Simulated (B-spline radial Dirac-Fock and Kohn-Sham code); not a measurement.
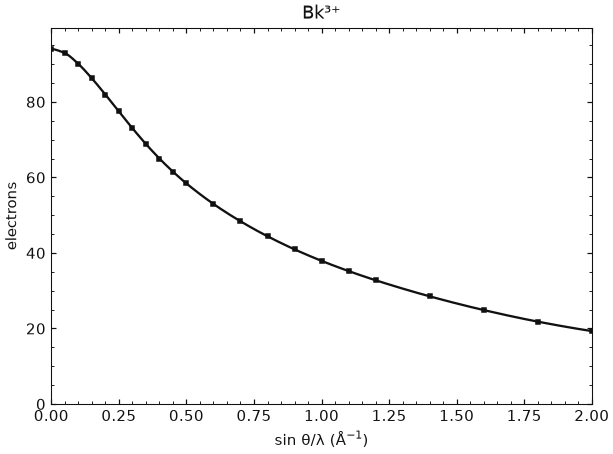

**Figure.** The X-ray form factor f against sin θ/λ. Species: Bk³⁺ ([Rn] 5f7 7p1), which is not the ground configuration. The calculation used the spherical Dirac–Fock density (average of configuration) (a B-spline radial atomic code).

f starts at 94, the number of electrons, falls to half near sin θ/λ = 0.73 Å⁻¹, and is 58.4 at sin θ/λ = 0.50 Å⁻¹ and 37.9 at sin θ/λ = 1.00 Å⁻¹. The initial fall is set by Σ⟨r²⟩ = 61.7 bohr².
